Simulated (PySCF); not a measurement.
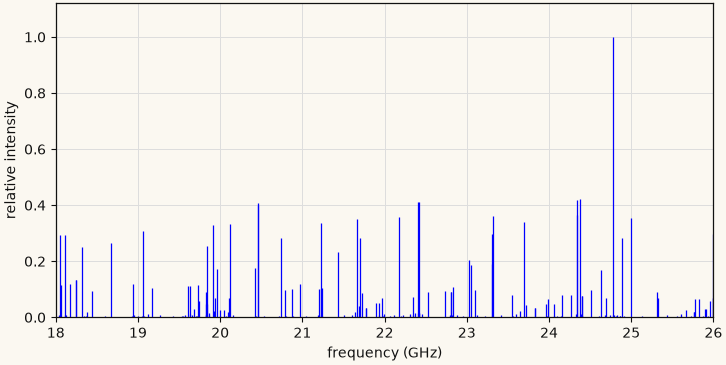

C₅H₁₀F₂O₂, SMILES CCO[C@H](C)OC(F)F. Simulated rotational absorption lines between 18 and 26 GHz at 3 K: rigid rotor with the equilibrium constants and dipole of one optimised conformer (PBE0-D3(BJ)/def2-SVP, PySCF), commonest isotopes; no centrifugal distortion, hyperfine structure, internal rotation or nuclear-spin weights; lines within 1 MHz of each other are summed.

What are the rotational constants, and what kind of rotor is it?

Answer. Rotational constants A, B, C = 2.164, 1.138, 0.7982 GHz; Ray's κ = −0.50, an asymmetric top on the prolate side.

Which dipole components drive the lines?

Answer.
|μa|, |μb|, |μc| = 1.42, 0.43, 2.21 D; c-type lines carry 64 % of the intensity in this range.

Known limits of this run: coarse grid, loose stop and no frequency check, small forces are noise and the end may be a saddle.

The PBE0-D3(BJ)/def2-SVP geometry optimisation behind this (19 atoms in its input) took 7.2 min on one thread (processor not recorded).
